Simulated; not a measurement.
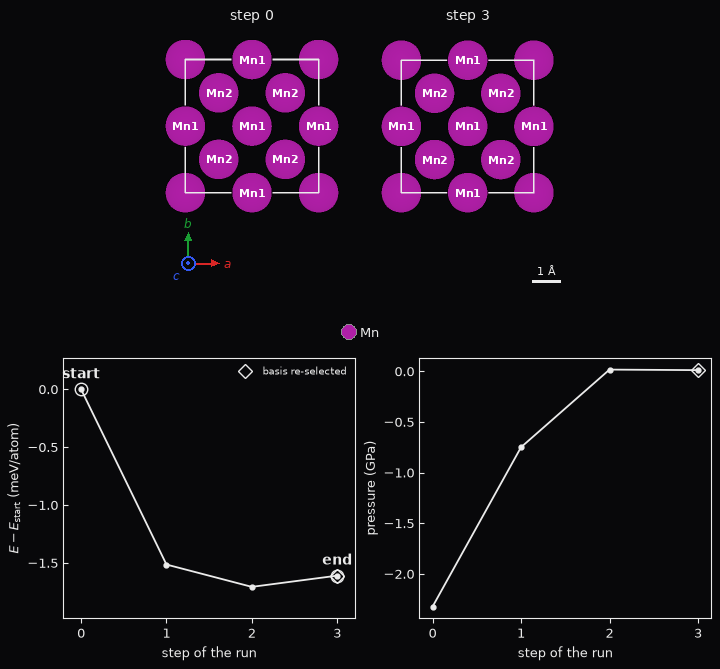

First and last geometry of a relaxation of solid Mn (built on the diamond_227 type), with the history of the run. Style: spheres-only. Shown: the conventional cell (4 times the calculation's cell), along the c axis. Lengths and directions refer to the drawn axes.

Case: diamond type (Fd-3m, No. 227).

Method: DFT r2SCAN, scalar-relativistic, plane waves, PAW.

Input file:
```yaml
crystal:
  lattice:
    - [0.0, 2.4594973184, 2.4594973184]
    - [2.4594973184, 0.0, 2.4594973184]
    - [2.4594973184, 2.4594973184, 0.0]
  atoms:
    - { symbol: Mn, position: [0.5, 0.5, 0.5] }
    - { symbol: Mn, position: [0.75, 0.75, 0.75] }
basis:
  ecutwfc: 500
kpoints:
  mp_grid: { grid: [20, 20, 20] }
hamiltonian:
  xc: r2scan
scf:
  occupations: { method: gaussian, width: 0.1 }
output:
  forces: true
  stress: true
  eigenvalues: true
relax:
  adjacent_minimum: "off"
  f_tol: 0.01
  max_steps: 80
  cell: { stress_tol: 0.05 }
```

Q: Read the history and describe the run.

A: It converged. Over 2 accepted moves (3 points after the start) the energy falls by 1.6 meV per atom. All forces vanish by symmetry, so only the cell relaxes. Pressure: −2.32 GPa at the start and 0.01 GPa at the end. At 1 point the geometry stayed and the basis and grid were re-selected for the new cell (energy shift of 0.1 meV per atom at most each time). No atom moves by more than 0.005 Å relative to the cell. The volume changes by −1.5 %, with a = b = c 4.919 → 4.895 Å (−0.5 %). Among the contacts that change: Mn1–Mn2 2.130 → 2.119 Å. The space group stays Fd-3m (No. 227). The run took roughly 100 core-seconds on a shared host.
